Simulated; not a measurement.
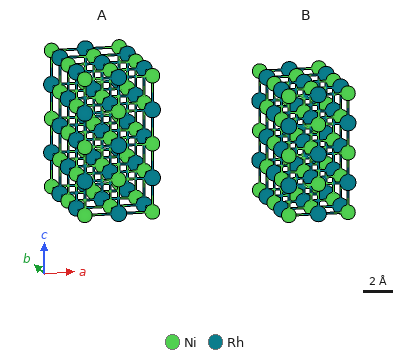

Two geometries of crystalline NiRh (a generated structure, set up in Fm-3m) (coarse preliminary run), drawn at one scale. One is the start of a relaxation, the other its converged end. Style: ball-and-stick. Shown: the conventional cell (4 times the calculation's cell), repeated 1 × 2 × 2 with one cell outlined, slightly off an axis. Lengths and directions refer to the drawn axes.

Computed with DFT PBE, scalar-relativistic, plane waves, PAW. Settings: plane-wave cutoff 420 eV; k-point mesh 8 × 8 × 8; occupations gaussian; smearing width 0.1 eV; collinear spin; cell and atoms relaxed; force threshold 0.04 eV/Å; at most 70 steps.

Which one is relaxed?

Structure A is the relaxed one. No atom moves by more than 0.005 Å relative to the cell. The volume changes by +49.4 %, with a = b = c 4.244 → 4.852 Å (+14.3 %). Some distances before and after: Ni–Rh 2.122 → 2.426 Å. The space group stays Fm-3m (No. 225). Over 7 accepted moves (9 points after the start) the energy falls by 3.589 eV per cell of the calculation. All forces vanish by symmetry, so only the cell relaxes. The pressure goes from 179.21 to 0.00 GPa. The SCF was repeated twice at an unchanged geometry on a basis and grid sized afresh for the cell, which shifted the energy by 93.9 meV per cell of the calculation at most. The program noted that the starting moments weren't kept.

The PBE cell relaxation behind this (2 atoms in its input) took 36 s of wall time on one thread of Intel Xeon at 2.7 GHz, with a peak memory of 0.35 GiB. Command: `dft run input.yaml --threads 1 --pin off --max-ram 2560MiB --backend cpu --events-out ev --progress --plain --runs-dir out`. The host was shared, and the program was a development build.
